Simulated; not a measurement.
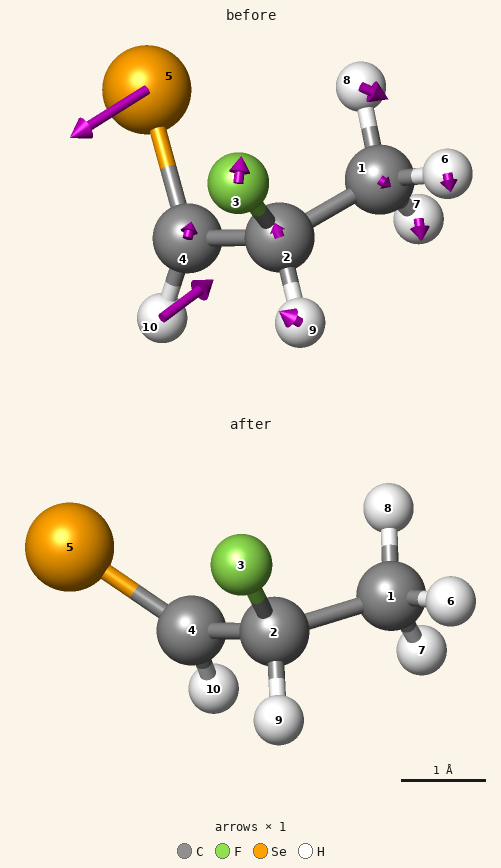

The structure of C3H5FSe (coarse preliminary run) before (top) and after (bottom) a relaxation, at one scale. The purple arrows give the displacements, at their true length.

A ball-and-stick model, seen at a tilt.

The start comes from a force field.

Level of theory: RKS PBE-D4/def2-SVP. Set-up: force threshold 0.03 eV/Å; at most 200 steps.

Summarise the run.

Answer. After 9 geometry steps the energy has fallen by 78.9 kJ/mol. Largest force component: 3.9 eV/Å at the start, 0.017 eV/Å at the end. The atom that moves furthest after the best rigid fit is Se5 (1.16 Å). Largest moves by element: Se 1.16 Å, H 0.89 Å, F 0.33 Å, C 0.22 Å. Some distances before and after: C4–Se5 1.929 → 1.766 Å, C1–C2 1.459 → 1.531 Å, C1–H8 1.160 → 1.107 Å, C2–H9 1.075 → 1.121 Å. Bond angles that change, for instance: C2–C4–Se5 112.7° → 126.3°, Se5–C4–H10 127.4° → 120.4°, C2–C4–H10 119.2° → 113.3°. Among other motions, groups turn about C2–C4 by about 55°.

Timing: the run behind this (10 atoms in its input) took 11 s of wall time on 4 threads of Arm Neoverse V2. Command: `dft run in.yaml --threads 4 --pin off --events-out ev --progress --plain --max-ram 10444MiB`. The host was shared, and the program was a development build.
